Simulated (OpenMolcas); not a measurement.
**A workflow on [CSO3F3]− (SMILES [O-]S(=O)(=O)C(F)(F)F)**

Wanted: a single-point energy (HF/ANO-R0), then a single-point energy (CASSCF(2,2)/ANO-R1), then the energy along one coordinate (CASPT2(2,2)/ANO-R1), then the energy along one coordinate (SC-NEVPT2(2,2)/ANO-R1), then the energy along one coordinate (MC-PDFT[tPBE](2,2)/ANO-R1) of [CSO3F3]−. 

Program for the calculation: OpenMolcas 26.06.

### 1 Starting point

[CSO3F3]−: 8 atoms, total charge -1, spin state singlet. As SMILES, `[O-]S(=O)(=O)C(F)(F)F`. The shape is that of a PBE0-D4/def2-TZVPD optimisation.

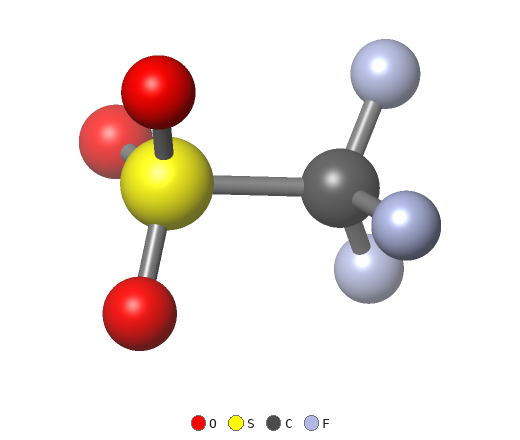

Viewed from a chosen angle; oxygen red, sulfur yellow, carbon dark grey, fluorine light blue.

### 2 A single-point energy at HF/ANO-R0 (sfX2C) (run 1)

The input, input.xyz:

```xyz
8

O     -0.452120    -1.793850     0.534600
S      0.514500    -0.855220     0.007850
O      1.622110    -0.542800     0.884460
O      0.853150    -1.026290    -1.388190
C     -0.440870     0.732840    -0.006730
F     -0.854330     1.079580     1.221330
F      0.292430     1.753940    -0.474640
F     -1.534870     0.651830    -0.778680
```

The input, step1.inp:

```
* CF3O3S Hartree-Fock
&GATEWAY
Coord=input.xyz
Basis=ANO-R0
Group=NoSym
&SEWARD
&SCF
Charge=-1
PrOrbitals=0
&LOCALISATION
Occupied
Freeze
Pipek-Mezey
&LOCALISATION
FileOrb=$Project.LocOrb
Virtual
Pipek-Mezey
```

Run with:

```sh
$ export MOLCAS_MEM=1860
$ pymolcas step1.inp > step1.log
```

Output (excerpt; [...] marks lines left out):

```text
--- Start Module: gateway ---
[...]
--- Stop Module: gateway /rc=_RC_ALL_IS_WELL_ ---
[...]
      Basis functions           44
[...]
       Convergence after  12 Iterations
[...]
::    Total SCF energy                               -958.4526253068
[...]
      Total spin, S                                     0.0000000000
[...]
      Total electronic charge=   74.000000
      Total            charge=   -1.000000
[...]
      Dipole Moment (debye):
      Origin of the operator (angstrom)=    0.0247   -0.0411    0.0004
                   X= -1.6172E+00               Y=  2.6882E+00               Z= -2.4678E-02           Total=  3.1372E+00
      Center of Charge (angstrom)
[...]
--- Start Module: localisation ---
[...]
--- Stop Module: localisation /rc=_RC_ALL_IS_WELL_ ---
--- Start Module: localisation ---
[...]
--- Stop Module: localisation /rc=_RC_ALL_IS_WELL_ ---
[...]
```

Run time: 5.7 s. Hardware: 1 thread of Arm Neoverse V1, shared host; peak memory 0.39 GiB.

### 3 The energy at CASSCF(2,2)/ANO-R1 (sfX2C, RICD fitting) (run 2)

input.xyz is that of step 2.

The input, step2.inp:

```
* CF3O3S CASSCF

&GATEWAY
 Coord
 input.xyz
 Basis
 ANO-R0
 Group
 NoSym

&SEWARD

&RASSCF
 FileOrb
 $CurrDir/step1.LocOrb
 Alter
 2
 1 31 37
 1 38 44
 Spin
 1
 Nactel
 2 0 0
 Inactive
 36
 Ras2
 2
 OrbListing
 Nothing
>>> COPY $Project.RunFile RUNFIL1
>>> COPY $Project.RasOrb INPORB

&GATEWAY
 Coord
 input.xyz
 Basis
 ANO-R1
 Group
 NoSym
 RICD

&SEWARD
>>> COPY $Project.RunFile RUNFIL2

&EXPBAS

&RASSCF
 FileOrb
 $Project.ExpOrb
 Spin
 1
 Nactel
 2 0 0
 Inactive
 36
 Ras2
 2
 OrbListing
 Nothing
 OrbAppear
 Compact
```

Run with:

```sh
$ export MOLCAS_MEM=1860
$ pymolcas step2.inp > step2.log
```

Output (excerpt; [...] marks lines left out):

```text
--- Start Module: gateway ---
[...]
      Basis functions           44
[...]
      Number of active orbitals                  2
[...]
      Spin quantum number                      0.0
[...]
      Active orbitals                            2
[...]
      Number of CSFs                             3
[...]
      Number of root(s) required                 1
[...]
      Convergence after 26 iterations
[...]
      printout of CI-coefficients larger than  0.05 for root  1
      energy=    -958.469225
      conf/sym  11     Coeff  Weight
             1  20   0.99392 0.98788
             3  02  -0.11008 0.01212
      Natural orbitals and occupation numbers for root  1
      sym 1:   1.975764   0.024236
      ************************************************************************************************************************
      *                                                    Final results                                                     *
[...]
::    RASSCF root number  1 Total energy:   -958.46922503
[...]
      Basis functions          116
[...]
      Convergence after 23 iterations
[...]
::    RASSCF root number  1 Total energy:   -960.05588607
[...]
      Total electronic charge=   74.000000
      Total            charge=   -1.000000
[...]
```

It took 26 s on 1 thread of Arm Neoverse V1, shared host; peak memory 0.39 GiB.

### 4 An energy scan at CASPT2(2,2)/ANO-R1 (sfX2C, RICD fitting, ipea shift 0.25 Eh, pt2 variant SS) (run 3)

The input, step3.inp:

```
>>> EXPORT MOLCAS_PRINT=2
>>> COPY $CurrDir/step2.RasOrb $Project.RasOrb
>>> ForEach K in (1, 2, 3, 4, 5, 6, 7, 8, 9)
&GATEWAY
Coord
$CurrDir/point$K.xyz
Basis
ANO-R1
Group
NoSym
RICD
&SEWARD
&RASSCF
FileOrb
$Project.RasOrb
Spin
1
Nactel
2 0 0
Inactive
36
Ras2
2
OrbListing
Nothing
OrbAppear
Compact
&CASPT2
Imaginary
0.2
Frozen
12
>>> EndDo
```

Run with:

```sh
$ export MOLCAS_MEM=1860
$ pymolcas step3.inp > step3.log
```

Output:

```text
--- Start Module: gateway ---

                                              &GATEWAY

                       available to each process: 1.9 GB of memory, 1 thread

++    Symmetry information:
      ---------------------

                    Character Table for C1

                             E
                    a        1  x, y, xy, Rz, z, xz, Ry, yz, Rx, I
--

++    Basis set information:
      ----------------------

      Basis set label: O.ANO-R...3S2P1D.

      Electronic valence basis set:
      ------------------
      Associated Effective Charge   8.000000 au
      Associated Actual Charge      8.000000 au
      Nuclear Model: Finite nucleus - Gaussian distribution
        Gaussian exponent, Xi/bohr**(-2):  5.86314E+08

      Shell  nPrim  nBasis  Cartesian Spherical Contaminant
         s      13       3        X
         p       8       2        X
         d       4       1                 X

      Basis set label: S.ANO-R...4S3P1D.

      Electronic valence basis set:
      ------------------
      Associated Effective Charge  16.000000 au
      Associated Actual Charge     16.000000 au
      Nuclear Model: Finite nucleus - Gaussian distribution
        Gaussian exponent, Xi/bohr**(-2):  4.04080E+08

      Shell  nPrim  nBasis  Cartesian Spherical Contaminant
         s      17       4        X
         p      11       3        X
         d       7       1                 X

      Basis set label: O.ANO-R...3S2P1D.

      Electronic valence basis set:
      ------------------
      Associated Effective Charge   8.000000 au
      Associated Actual Charge      8.000000 au
      Nuclear Model: Finite nucleus - Gaussian distribution
        Gaussian exponent, Xi/bohr**(-2):  5.86314E+08

      Shell  nPrim  nBasis  Cartesian Spherical Contaminant
         s      13       3        X
         p       8       2        X
         d       4       1                 X

      Basis set label: C.ANO-R...3S2P1D.

      Electronic valence basis set:
      ------------------
      Associated Effective Charge   6.000000 au
      Associated Actual Charge      6.000000 au
      Nuclear Model: Finite nucleus - Gaussian distribution
        Gaussian exponent, Xi/bohr**(-2):  6.80775E+08

      Shell  nPrim  nBasis  Cartesian Spherical Contaminant
         s      12       3        X
         p       7       2        X
         d       3       1                 X

      Basis set label: F.ANO-R...3S2P1D.

      Electronic valence basis set:
      ------------------
      Associated Effective Charge   9.000000 au
      Associated Actual Charge      9.000000 au
      Nuclear Model: Finite nucleus - Gaussian distribution
        Gaussian exponent, Xi/bohr**(-2):  5.35469E+08

      Shell  nPrim  nBasis  Cartesian Spherical Contaminant
         s      13       3        X
         p       8       2        X
         d       4       1                 X
--

++    Molecular structure info:
      -------------------------

                    ************************************************
                    **** Cartesian Coordinates / bohr, angstrom ****
                    ************************************************

     Center  Label                x              y              z                     x              y              z
        1      O1              -0.671718      -3.212510       0.910706             -0.355458      -1.699987       0.481925
        2      S2               0.972264      -1.616132       0.014834              0.514500      -0.855220       0.007850
        3      O3               3.065344      -1.025743       1.671387              1.622110      -0.542800       0.884460
[... 4 lines of this table left out ...]
        8      F8              -2.900484       1.231780      -1.471492             -1.534870       0.651830      -0.778680

                    ***************************************
                    *    InterNuclear Distances / bohr    *
                    ***************************************

               1 O1            2 S2            3 O3            4 O4            5 C5            6 F6
    1 O1       0.000000
    2 S2       2.460424        0.000000
    3 O3       4.396159        2.733808        0.000000
    4 O4       4.396175        2.733825        4.625006        0.000000
    5 C5       4.691976        3.502310        4.883165        4.883199        0.000000
    6 F6       5.516442        5.031671        5.630735        7.110939        2.534847        0.000000
    7 F7       6.882440        5.031723        5.634495        5.630832        2.534850        4.073284
    8 F8       5.513073        5.031694        7.110921        5.634499        2.534844        4.073289

               7 F7            8 F8
    7 F7       0.000000
    8 F8       4.073275        0.000000

                    *******************************************
                    *    InterNuclear Distances / angstrom    *
                    *******************************************

               1 O1            2 S2            3 O3            4 O4            5 C5            6 F6
    1 O1       0.000000
    2 S2       1.302001        0.000000
    3 O3       2.326347        1.446669        0.000000
    4 O4       2.326356        1.446678        2.447448        0.000000
    5 C5       2.482887        1.853343        2.584060        2.584078        0.000000
    6 F6       2.919176        2.662645        2.979657        3.762947        1.341383        0.000000
    7 F7       3.642031        2.662673        2.981647        2.979708        1.341385        2.155489
    8 F8       2.917393        2.662658        3.762937        2.981649        1.341382        2.155492

[... 160 lines left out ...]
      Note: transformation to natural orbitals
[... 8 lines left out ...]
      Natural orbitals and occupation numbers for root  1
[... 20 lines left out ...]
      Final state energy(ies):
[... 99 lines left out ...]
      Natural orbitals for root   1 are written to the RASORB.1 file
[... 72 lines left out ...]
 Compute H0 matrices for state    1
[... 35 lines left out ...]
      Reference weight:           0.74405
[... 316 lines left out ...]
      Convergence after 28 iterations
[... 12 lines left out ...]
      conf/sym  11     Coeff  Weight
[... 14 lines left out ...]
      RASSCF energy for state  1                   -960.05587816
[... 42 lines left out ...]
      Dipole Moment (debye):
[... 119 lines left out ...]
      Imaginary shift                            0.20
[... 49 lines left out ...]
      Total energy:            -961.4466416366
[... 306 lines left out ...]
                                         RASSCF iterations: Energy and convergence statistics
[... 21 lines left out ...]
      energy=    -960.035997
[... 11 lines left out ...]
++    Final optimization conditions:
[... 17 lines left out ...]
      Von Neumann Entropy (Root   1) =  0.09625
[... 105 lines left out ...]
 ###    WARNING: User changed nr of frozen orbitals.                         ###
[... 89 lines left out ...]
      Reference energy:        -960.0359967508
[... 245 lines left out ...]
      Nuclear repulsion energy =  539.73392344
[... 89 lines left out ...]
      printout of CI-coefficients larger than  0.05 for root  1
[... 9 lines left out ...]
      *                                                    Final results                                                     *
[... 19 lines left out ...]
::    RASSCF root number  1 Total energy:   -959.98317039
[... 94 lines left out ...]
      Spin density orbitals for root   1 are written to the SPDORB.1 file
[... 98 lines left out ...]
  FINAL CASPT2 RESULT:
[... 30 lines left out ...]
::    CASPT2 Root  1     Total energy:   -961.36871689
[... 303 lines left out ...]
      Note: transformation to natural orbitals
[... 8 lines left out ...]
      Natural orbitals and occupation numbers for root  1
[... 20 lines left out ...]
      Final state energy(ies):
[... 99 lines left out ...]
      Imaginary shift                            0.20
[... 49 lines left out ...]
      Total energy:            -961.2934236419
[... 311 lines left out ...]
                                         RASSCF iterations: Energy and convergence statistics
[... 21 lines left out ...]
      energy=    -959.867076
[... 11 lines left out ...]
++    Final optimization conditions:
[... 17 lines left out ...]
      Von Neumann Entropy (Root   1) =  0.32521
[... 105 lines left out ...]
 ###    WARNING: User changed nr of frozen orbitals.                         ###
[... 87 lines left out ...]
      Reference energy:        -959.8670760803
[... 245 lines left out ...]
      Nuclear repulsion energy =  510.91114596
[... 89 lines left out ...]
      printout of CI-coefficients larger than  0.05 for root  1
[... 9 lines left out ...]
      *                                                    Final results                                                     *
[... 19 lines left out ...]
::    RASSCF root number  1 Total energy:   -959.83640548
[... 95 lines left out ...]
      Spin density orbitals for root   1 are written to the SPDORB.1 file
[... 97 lines left out ...]
  FINAL CASPT2 RESULT:
[... 30 lines left out ...]
::    CASPT2 Root  1     Total energy:   -961.16436627
[... 303 lines left out ...]
      Note: transformation to natural orbitals
[... 8 lines left out ...]
      Natural orbitals and occupation numbers for root  1
[... 20 lines left out ...]
      Final state energy(ies):
[... 98 lines left out ...]
      Natural orbitals for root   1 are written to the RASORB.1 file
[... 72 lines left out ...]
 Compute H0 matrices for state    1
[... 33 lines left out ...]
      Reference weight:           0.74659
[... 318 lines left out ...]
      Convergence after 84 iterations
[... 12 lines left out ...]
      conf/sym  11     Coeff  Weight
[... 14 lines left out ...]
      RASSCF energy for state  1                   -959.82280859
[... 42 lines left out ...]
      Dipole Moment (debye):
[... 49 lines left out ...]
      NBO located      0.968 non-bonded electrons on atom O3
      NBO located      0.999 non-bonded electrons on atom O4
      NBO located      1.015 non-bonded electrons on atom O4
      NBO located      0.961 non-bonded electrons on atom O4
      NBO located      0.995 non-bonded electrons on atom C5
      NBO located      1.000 non-bonded electrons on atom F6
      NBO located      1.015 non-bonded electrons on atom F6
      NBO located      1.000 non-bonded electrons on atom F7
      NBO located      1.000 non-bonded electrons on atom F8
      NBO located      0.994 non-bonded electrons on atom F8
      The remaining   19.778 electrons are to be considered as diffuse
--

--

      Average orbitals are written to the RASORB file
      Natural orbitals for root   1 are written to the RASORB.1 file
      Spin density orbitals for root   1 are written to the SPDORB.1 file

--- Stop Module: rasscf /rc=_RC_ALL_IS_WELL_ ---
--- Module rasscf spent 40 seconds ---

--- Start Module: caspt2 ---

                                              &CASPT2

                       available to each process: 1.9 GB of memory, 1 thread

 ###############################################################################
 ###    WARNING: User changed nr of frozen orbitals.                         ###
 ###############################################################################

++    Wave function specifications:
      -----------------------------

      Number of closed shell electrons          48
      Number of electrons in active shells       2
      Max number of holes in RAS1 space          0
      Max number of electrons in RAS3 space      0
      Number of inactive orbitals               24
      Number of active orbitals                  2
      Number of secondary orbitals              78
      Spin quantum number                      0.0
      State symmetry                             1
      Number of CSFs                             3
      Number of CASSCF root(s) available         1
      CASPT2 state passed to geometry opt.       1
      A file JOBMIX will be created
      This is a CASSCF or RASSCF reference function
--

++    Orbital specifications:
      -----------------------

      Symmetry species                           1
                                                 a
      Frozen orbitals                           12
      Inactive orbitals                         24
      Active orbitals                            2
      Secondary orbitals                        78
      Deleted orbitals                           0
      Number of basis functions                116
--

++    CASPT2 specifications:
      ----------------------

      Type of calculation                        SS-CASPT2
      Fock operator                              state-specific
      IPEA shift                                 0.25
      Real shift                                 0.00
      Imaginary shift                            0.20
      The input orbitals will be transformed to quasi-canonical
--

--------------------------------------------------------------------------------
 Estimated memory requirements:
  POLY3 :                   250070
  RHS:                     2141864
  SIGMA :                  2098600
  PRPCTL:                        0
 Available workspace:    232480698

++ CASPT2 computation for group   1

********************************************************************************
 Multi-State initialization phase begins for group   1
--------------------------------------------------------------------------------
********************************************************************************
 Compute H0 matrices for state    1
--------------------------------------------------------------------------------
--------------------------------------------------------------------------------
 H0 matrices have been computed.

********************************************************************************
  CASPT2 EQUATION SOLUTION
--------------------------------------------------------------------------------

  Total nr of CASPT2 parameters:
   Before reduction:     2164230
   After  reduction:     2146089

 Variance of |WF0>:       6.1424897823

 The contributions to the second order correlation energy in atomic units.
-----------------------------------------------------------------------------------------------------------------------------
  IT.      VJTU        VJTI        ATVX        AIVX        VJAI        BVAT        BJAT        BJAI        TOTAL       RNORM
-----------------------------------------------------------------------------------------------------------------------------
   1    -0.000000   -0.001432    0.000000   -0.011981   -0.005027   -0.005797   -0.017200   -1.265903   -1.307340    0.018634
   2    -0.000000   -0.001628    0.000000   -0.012173   -0.005384   -0.005898   -0.017397   -1.266350   -1.308830    0.007008
   3     0.000000   -0.001687    0.000000   -0.012110   -0.005390   -0.005884   -0.017310   -1.266279   -1.308659    0.002389
[... 6 lines of this table left out ...]
  10     0.000000   -0.001689    0.000000   -0.012071   -0.005385   -0.005870   -0.017288   -1.266226   -1.308528    0.000001
-----------------------------------------------------------------------------------------------------------------------------

  FINAL CASPT2 RESULT:

      Reference energy:        -959.8228085931
      E2 (Non-variational):      -1.3085284184
      Shift correction:          -0.0042321134
      E2 (Variational):          -1.3127605318
      Total energy:            -961.1355691249
      Residual norm:              0.0000002864
      Reference weight:           0.74785

      Contributions to the CASPT2 correlation energy
      Active & Virtual Only:         -0.0058697368
      One Inactive Excited:          -0.0293589118
      Two Inactive Excited:          -1.2732997698

++ Denominators, etc.
--------------------------------------------------------------------------------------------------------------
 Report on small energy denominators, large coefficients, and large energy contributions.
CASE  SYMM ACTIVE-MIX  NON-ACTIVE INDICES          DENOMINATOR     RHS VALUE       COEFFICIENT     CONTRIBUTION
VJTIP    1  Mu1.0001  In1.020 In1.020               2.10052683      0.03864065     -0.03099286     -0.00119758
AIVX     1  Mu1.0003  In1.029 Se1.088               4.36312274     -0.16614486      0.03657931     -0.00607747
VJAIP    1  Mu1.0001  Se1.085 In1.020 In1.020       3.99330859      0.09359186     -0.03266335     -0.00305702
[... 5 lines of this table left out ...]
BJAIM    1  Se1.090 In1.020 Se1.090 In1.029         6.10473275      0.19515760     -0.03309499     -0.00645874
--

   (Skipping property calculation,
    use PROP keyword to activate)
--

  Total CASPT2 energies:
::    CASPT2 Root  1     Total energy:   -961.13556912

  A NEW JOBIPH FILE NAMED 'JOBMIX' IS PREPARED.
********************************************************************************
--- Stop Module: caspt2 /rc=_RC_ALL_IS_WELL_ ---
--- Module caspt2 spent 4 seconds ---

>>> END FOREACH

.##################.
.# Happy landing! #.
.##################.

    Timing: Wall=259.54 User=243.76 System=15.49
```

Run time: 4.3 min. Hardware: 1 thread of Arm Neoverse V1, shared host; peak memory 0.12 GiB.

The scan, from its lowest point:

| S2–O1 (Å) | energy (kJ/mol) |
| --- | --- |
| 1.302 | 107.1 |
| 1.447 | 0.0 |
| 1.591 | 44.8 |
| 1.808 | 204.6 |
| 2.098 | 402.3 |
| 2.459 | 568.4 |
| 2.893 | 741.1 |
| 3.472 | 797.4 |
| 4.340 | 816.7 |

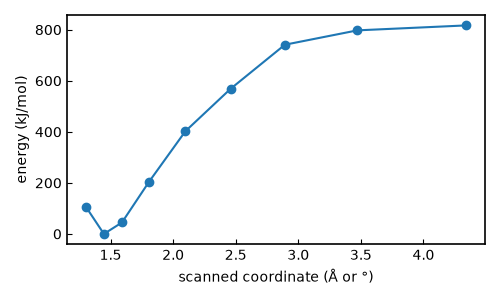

Energy along the scan.

[end of part 1 of 3]
